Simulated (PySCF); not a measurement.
**C2H10O2Si2 (SMILES OCC[SiH2]O[SiH3]): density, localisation and related maps**

```tsv
atom	x (Å)	y (Å)	z (Å)
O	2.5149	-1.0416	0.0187
C	2.3162	0.3468	0.1954
C	0.8798	0.6370	-0.2000
Si	-0.1888	-0.7938	0.4595
O	-1.7445	-0.3232	0.4554
Si	-3.2172	0.2965	0.2333
H	3.3890	-1.2906	0.3364
H	2.4697	0.6147	1.2499
H	3.0356	0.9165	-0.4113
H	0.5776	1.6070	0.1920
H	0.8074	0.6896	-1.2860
H	-0.1214	-1.9766	-0.3909
H	0.1085	-1.0557	1.8690
H	-3.8963	0.1977	1.5239
H	-3.0687	1.6904	-0.1891
H	-3.8694	-0.5058	-0.8001
```

Geometry: GFN2-xTB.

All numbers below come from CAM-B3LYP/def2-SVPD, SCF density, gas phase in PySCF.

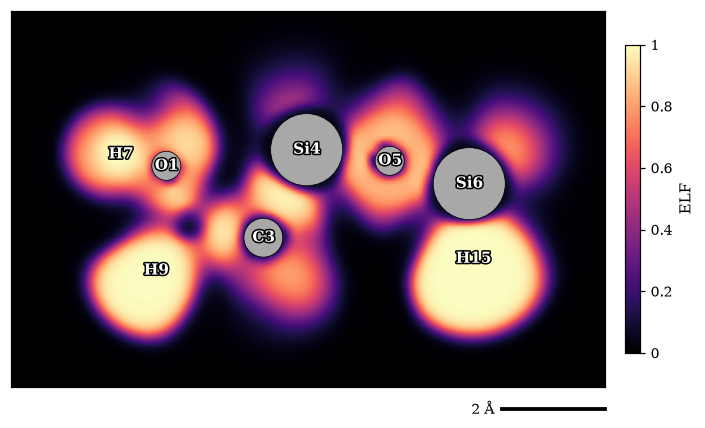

Figure 1. Electron localisation function on the plane of atoms C3, Si4 and O5. Grey discs cover the atomic cores.

Describe what can be read from this map.

The section cuts through O, C, Si and H sites. Si–O (1.61 Å): the ELF peaks at about 0.85 between the atoms; a short, strongly polar bond. C–Si (1.90 Å): the ELF peaks at about 1 between the atoms: a covalent bond. O–H (0.96 Å): the ELF climbs to about 1 towards the hydrogen, as it does in any bond to H (a covalent bond by its length). Si–H (1.46 Å): the ELF climbs to about 1 towards the hydrogen. The ELF also peaks beside O1 and O5, away from the bonds: lone-pair regions.

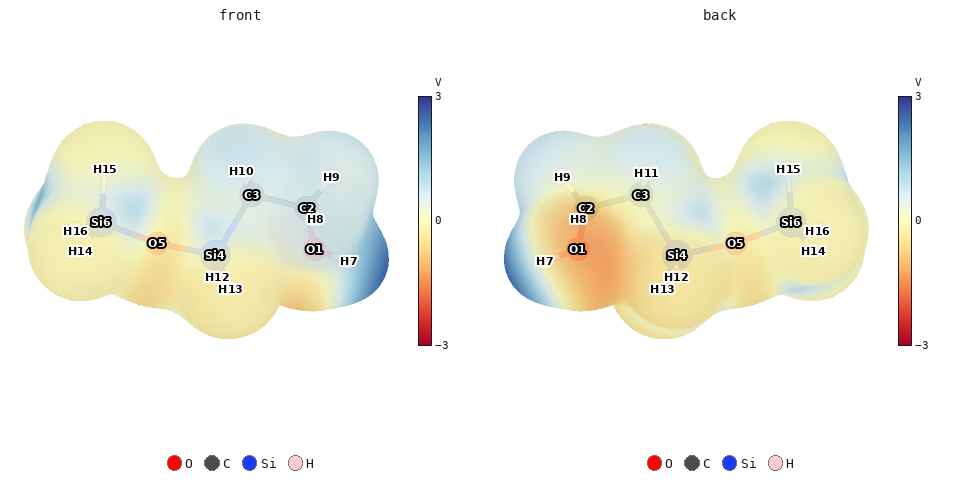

Figure 2. The electrostatic potential painted on the density surface at 0.002 e/bohr³, seen from the front and from behind; red is negative and blue positive.

Which sites attract a positive test charge, and which a negative one?

A positive charge is drawn to the negative regions and a negative charge to the positive ones. The most negative region (about −1.3 V) lies over O1, the most positive (about +2.4 V) over H7. O1 is a likely acceptor of a hydrogen bond.

Cost: the TDDFT CAM-B3LYP/def2-SVPD run behind this (16 atoms in its input) took 57 s of wall time on one thread of Intel Xeon Platinum 8488C, with a peak memory of 0.97 GiB. The host was shared with other jobs, which can slow a run.
